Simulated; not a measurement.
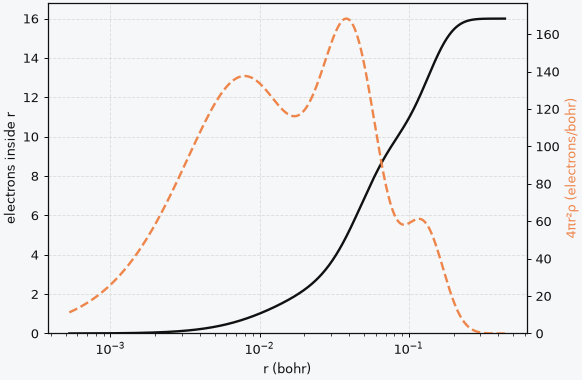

The americium ion Am⁷⁹⁺; electrons: [Ne] 3s2 3p4 (high spin). All numbers are computed, not measured: scalar-relativistic Kohn-Sham, r2SCAN, spin-polarised, spherical densities, finite nucleus (the in-house radial solver).

```
Z 95
configuration [Ne] 3s2 3p4
relativity scalar-relativistic
functional r2scan,r2scan
spin polarised
nucleus finite rms 5.9048 fm
c 137.035999084
```

The plot shows the number of electrons inside radius r (solid) and the radial density 4πr²ρ (dashed).

**What does the plot show?**

The count levels off at 16 electrons. Half of them lie within 0.0592 bohr, 90 % within 0.163 bohr and 99 % within 0.238 bohr. The radial density has minima at 0.0171 and 0.0930 bohr, where the count stands at 1.9 and 10.5; these part the shells that the density resolves.

Run time: the run behind this took 0.14 s (wall time) on one thread (processor not recorded).
